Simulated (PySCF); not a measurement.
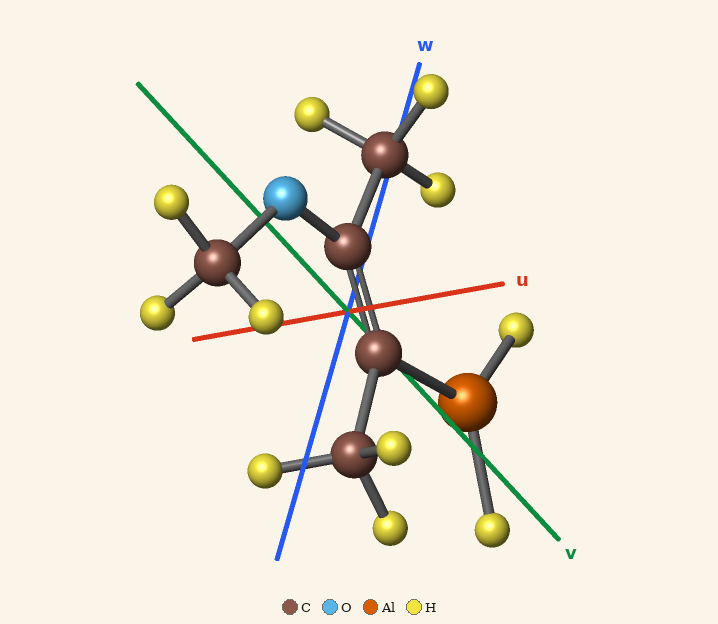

The lines u, v and w are the principal axes of the static dipole polarisability. Computed geometry: GFN2-xTB optimisation. No frequency run is at hand to confirm it as a minimum. Level of theory: PBE0/def2-SVPD (PySCF 2.14.0).

Along which axis is the molecule most polarisable, and along which least?

Answer. Most along v, least along u.

Give the three principal values.

Answer. u 70.2, v 123.7, w 100.6 bohr³; mean 98.2, anisotropy 46.5 bohr³.

The geometry is semi-empirical. Around Al such bond lengths and angles can be off by a tenth of an ångström or more and by several degrees, and values that hang on the shape move with them.

The TDDFT PBE0/def2-SVPD run behind this (18 atoms in its input) needed 1.9 min on one thread of Intel Xeon at 2.5 GHz, with a peak memory of 0.89 GiB. The host was shared, so the time is rough.
